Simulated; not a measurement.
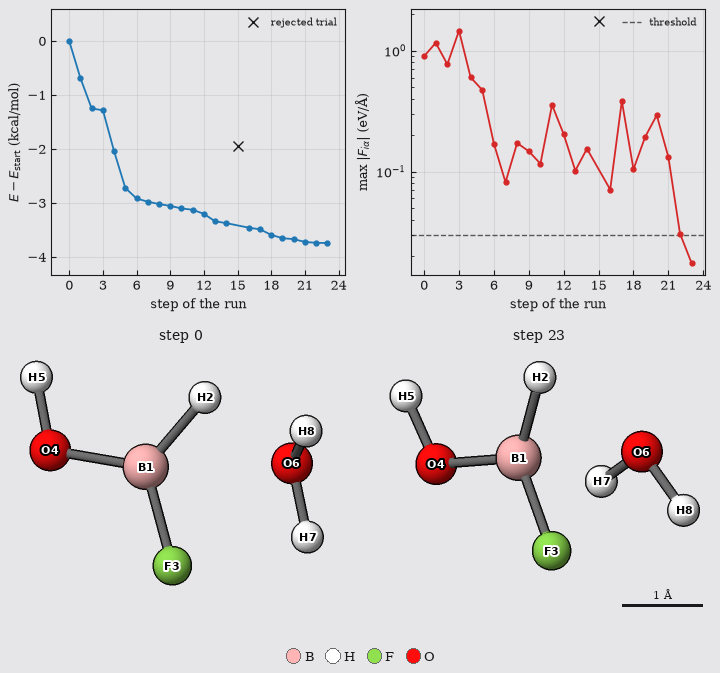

First and last geometry of a relaxation of BH4O2F, with the history of the run. The picture is a ball-and-stick view, seen at a tilt.

The run was meant to prepare an end point of a later path (reaction) calculation, from a guessed geometry; whether the relaxed structure still is that end point isn't judged here.

Method: RKS PBE0/def2-SVP. Set-up: no spin polarisation; force threshold 0.03 eV/Å; at most 50 steps.

Read the history and describe the run.

It converged. The atom that moves furthest after the best rigid fit is H7 (1.15 Å). Largest moves by element: H 1.15 Å, O 0.51 Å, F 0.41 Å, B 0.22 Å. Among the contacts that change: B1–O6 2.607 → 2.095 Å, B1–O4 1.341 → 1.369 Å, B1–F3 1.329 → 1.348 Å, O6–H8 0.983 → 0.966 Å. Bond angles that change, for instance: F3–B1–O4 117.6° → 115.4°. Over 22 accepted moves (23 points after the start) the energy falls by 3.74 kcal/mol. The largest force component goes from 0.9 to 0.017 eV/Å. The line search rejected the trial step at point 15 of the run, counted from 0. The run took 61 s on 1 thread of Arm Neoverse V1, with other jobs on the host, peak memory 0.14 GiB.

```tsv
step	E − E(0), kcal/mol	largest force component, eV/Å	note
0	0.00	0.8997	
1	-0.69	1.1622	
2	-1.25	0.7716	
3	-1.28	1.4652	
4	-2.04	0.6024	
5	-2.72	0.4732	
6	-2.91	0.1703	
7	-2.98	0.0817	
8	-3.02	0.1724	
9	-3.05	0.1473	
10	-3.10	0.1163	
11	-3.12	0.3562	
12	-3.20	0.2039	
13	-3.34	0.1019	
14	-3.37	0.1546	
15	-1.94	1.7655	rejected
16	-3.46	0.0711	
17	-3.49	0.3836	
18	-3.59	0.1045	
19	-3.65	0.1932	
20	-3.67	0.2927	
21	-3.72	0.1321	
22	-3.74	0.0307	
23	-3.74	0.0175
```
